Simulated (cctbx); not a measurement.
# What bonding does to the structure factors of SnGe

SnGe (space group Pm3̄m, No. 221); a = 3.596 Å. Static structure factors of the conventional cell, from a density by PBE in GPAW (a 450 eV cutoff and 7 × 7 × 7 k-points), are set against those of free spherical atoms at the same places. The cell and the atoms were relaxed with PBE first. The right panel gives the relative changes of the structure factors for X-rays and for electrons, without the weakest reflections.

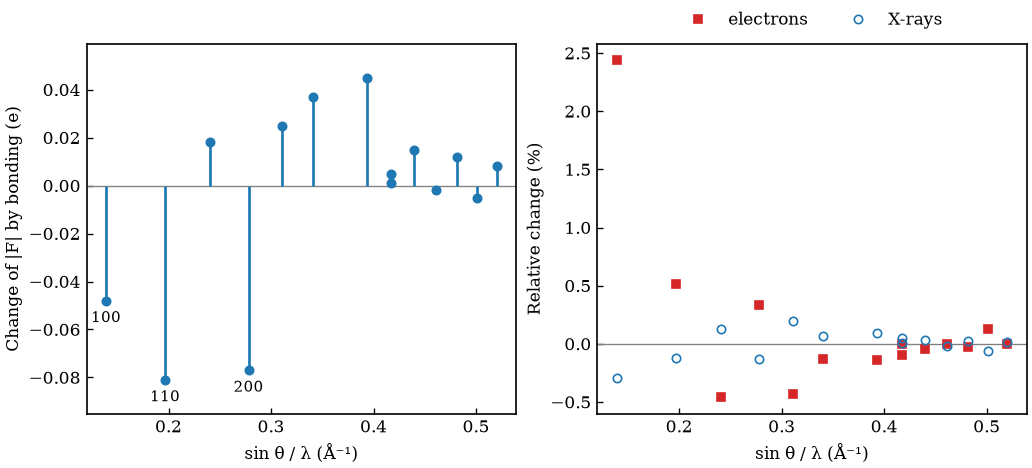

Among the reflections shown the largest change is on 110: |F| goes from 66.19 to 66.11 e, a change of −0.1 %. Electrons feel the nuclei and the electrons together, and at low angles the two nearly cancel, so the same change of density weighs more: for electrons the structure factor of 100 changes by 2.4 %, for X-rays by −0.3 %.

```
reflection  d (Å)  free atoms (e)  crystal (e)  change (e)
       100  3.596           16.04        15.99      −0.048
       110  2.543           66.19        66.11      −0.081
       111  2.076           13.88        13.90       0.018
       200  1.798           58.71        58.64      −0.077
       210  1.608           12.49        12.52       0.025
       211  1.468           53.52        53.55       0.037
       220  1.271           49.47        49.52       0.045
       221  1.199           10.80        10.80       0.001
```

The run says nothing on whether this crystal structure is the stable one.

Values given without a source come from calculations.

Wall times in the study that this comes from, which may hold more runs than are used here (SnGe), on shared hosts:

| program | run | level | atoms | k-mesh | cutoff | hardware | wall time |
| --- | --- | --- | --- | --- | --- | --- | --- |
| GPAW | SCF and density | PBE | 2 | 7×7×7 | 450 eV | 4 MPI ranks of AMD EPYC 9R45 (Zen 5) | 3.5 s |
| cctbx | structure factors | – | – | – | – | 1 thread of AMD EPYC 9R45 (Zen 5) | 0.13 s |

Each time is that of one step. Some steps read the files of earlier runs, which need not all be listed here.
